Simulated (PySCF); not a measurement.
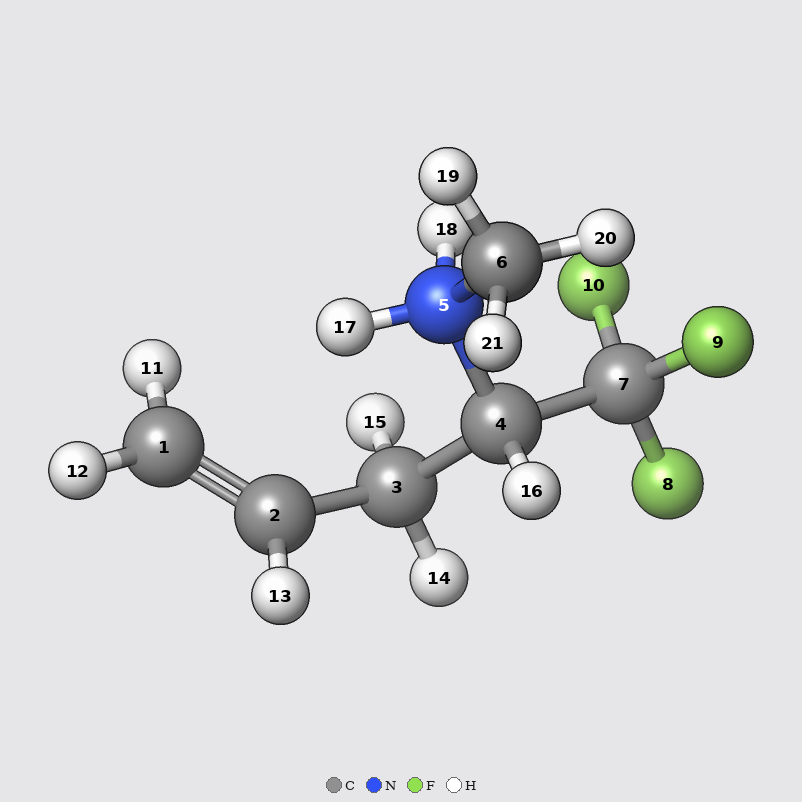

Charge +1, singlet. The computed structure is the end point of a PBE0-D3(BJ)/def2-SVP optimisation. No frequency run is at hand to confirm it as a minimum.

What are the angles C1–C2–C3, C1–C2–H13, C2–C3–H15, C3–C2–H13, C3–C4–C7, C4–N5–C6, C4–N5–H17, C4–C7–F8, C4–C7–F9, N5–C4–H16, N5–C6–H21, F8–C7–F9?

| angle | degrees |
| --- | --- |
| C1–C2–C3 | 124.0 |
| C1–C2–H13 | 119.4 |
| C2–C3–H15 | 111.1 |
| C3–C2–H13 | 116.6 |
| C3–C4–C7 | 112.6 |
| C4–N5–C6 | 117.5 |
| C4–N5–H17 | 104.6 |
| C4–C7–F8 | 110.2 |
| C4–C7–F9 | 111.1 |
| N5–C4–H16 | 107.2 |
| N5–C6–H21 | 108.6 |
| F8–C7–F9 | 109.2 |

The PBE0-D3(BJ)/def2-SVP geometry optimisation behind this (21 atoms in its input) needed 3 min on one thread (processor not recorded).
